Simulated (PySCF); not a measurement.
**B6ClH9 (nido-B6H10 (Cl for H, site d on B)): density, localisation and related maps**

```xyz
16

B    -1.0095   -1.0955    0.2028
B    -0.8099    0.2224    1.2567
B     0.7789    0.8003   -1.0855
B     0.0635    1.5655    0.6009
B     0.5799   -0.1763    0.3130
B    -0.0677   -1.9501   -0.8148
H    -2.1354   -1.4171    0.2061
H    -1.0866    0.1143    2.3929
H     1.8548    1.1890   -1.3611
H     0.5640    2.3232    1.3456
Cl    2.0168   -0.9032    1.1770
H     0.6340   -2.8356   -0.5056
H    -0.2826   -1.8794   -1.9664
H    -1.2473    1.3638    0.7855
H     0.0880    2.0216   -0.5401
H     0.0592    0.6571   -2.0071
```

Geometry: GFN2-xTB.

Computed with PBE0/pcSseg-1, SCF density, gas phase, non-relativistic in PySCF 2.14.0.

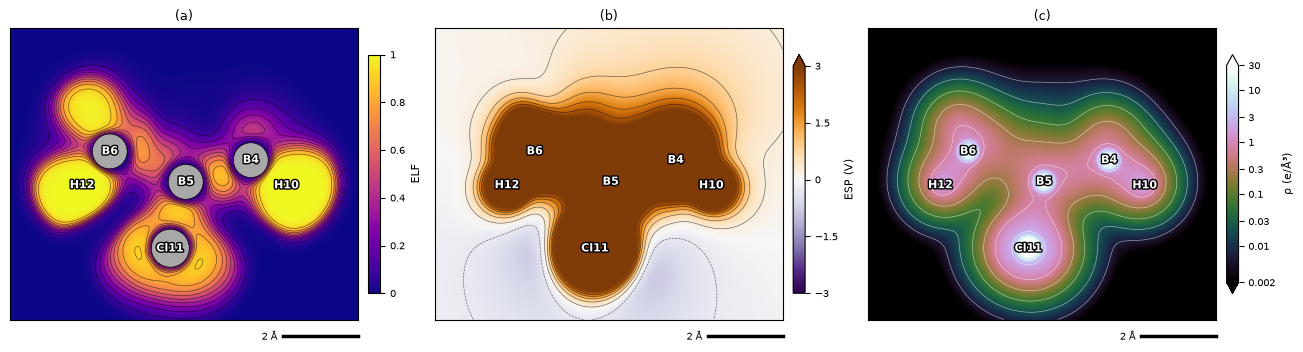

Figure 1. (a) ELF; (b) molecular electrostatic potential; (c) electron density on the plane of atoms B5, B4 and H10. Grey discs cover the atomic cores in the ELF map.

**What does the map show?**

The section cuts through B, H and Cl sites. B–Cl (1.83 Å): ρ is about 1.2 e/Å³ halfway; the ELF peaks at about 0.90 between the atoms: a shared but strongly polarised pair. B–H (1.17 Å): ρ is about 1.3 e/Å³ halfway; the ELF climbs to about 1 towards the hydrogen, as it does in any bond to H: a covalent bond by its length. B–B (1.84 Å): ρ is about 0.73 e/Å³ halfway; the ELF peaks at about 0.85 between the atoms (localised, covalent bonding). The ELF also peaks beside Cl11, away from the bonds: lone-pair regions. In this plane, outside the dense part of the molecule, the potential is most negative (−0.8 V) near Cl11.

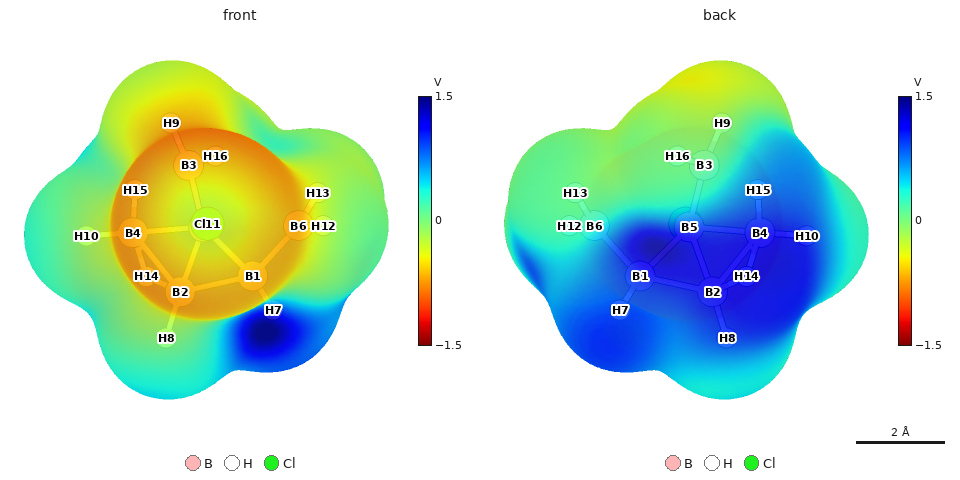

Figure 2. The molecular electrostatic potential painted on the density surface at 0.001 e/bohr³, seen from the front and from behind; the colour scale runs from red (negative) to blue (positive).

**Where is the surface potential most negative and most positive?**

The most negative region (about −0.9 V, or −21 kcal/mol for a unit charge) lies over Cl11, the most positive (about +1.4 V, or +32 kcal/mol for a unit charge) over B1.

**What dipole moment does the calculation give?**

Its dipole moment is 3.44 D.

Time and hardware: the PBE0/pcSseg-1 NMR shielding run behind this (16 atoms in its input) took 27 s on one thread of Arm Neoverse V2, with a peak memory of 0.79 GiB. The host was shared with other jobs, which can slow a run.
